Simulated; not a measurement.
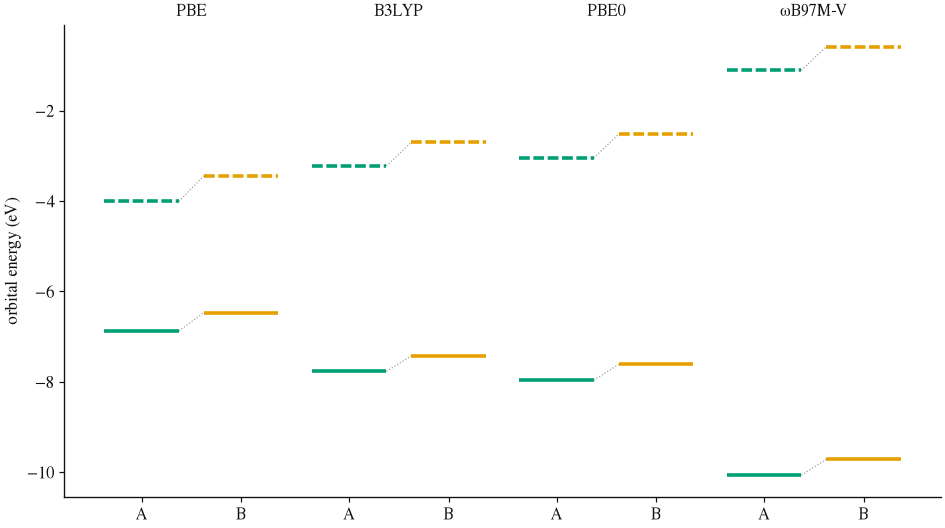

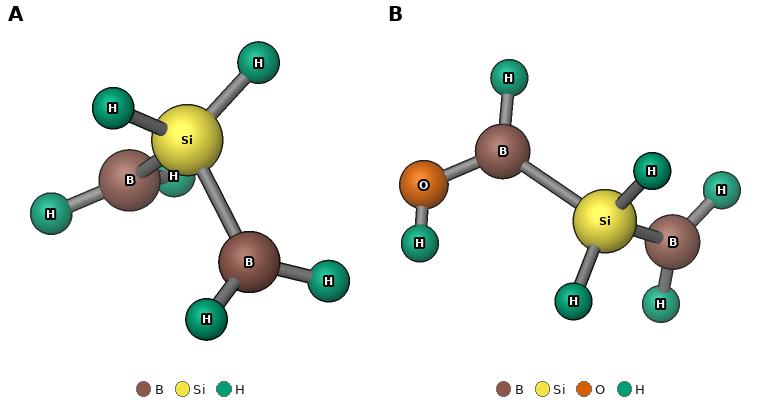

One change: A, B₂SiH₆ (SMILES B[SiH2]B), becomes B, B₂SiH₆O (SMILES B[SiH2]BO). H on B is replaced by OH. HOMO (solid) and LUMO (dashed) computed in def2-TZVPP at PBE0-D4/def2-TZVP geometries, both minima by their frequencies, gas phase.

What does the change do to HOMO and LUMO?

PBE: the HOMO rises by 0.40 eV, the LUMO rises by 0.57 eV, and the separation goes from 2.86 to 3.03 eV. B3LYP: the HOMO rises by 0.34 eV, the LUMO rises by 0.52 eV, and the separation goes from 4.55 to 4.72 eV. PBE0: the HOMO rises by 0.35 eV, the LUMO rises by 0.53 eV, and the separation goes from 4.92 to 5.09 eV. ωB97M-V: the HOMO rises by 0.35 eV, the LUMO rises by 0.52 eV, and the separation goes from 8.96 to 9.13 eV.

Do the functionals agree on the effect?

They agree on the direction for both levels; the HOMO shift lies between 0.34 and 0.40 eV and the LUMO shift between 0.52 and 0.57 eV, while the separations themselves differ by up to 6.1 eV between functionals.

Known limits of this run: one conformer of each flexible molecule.
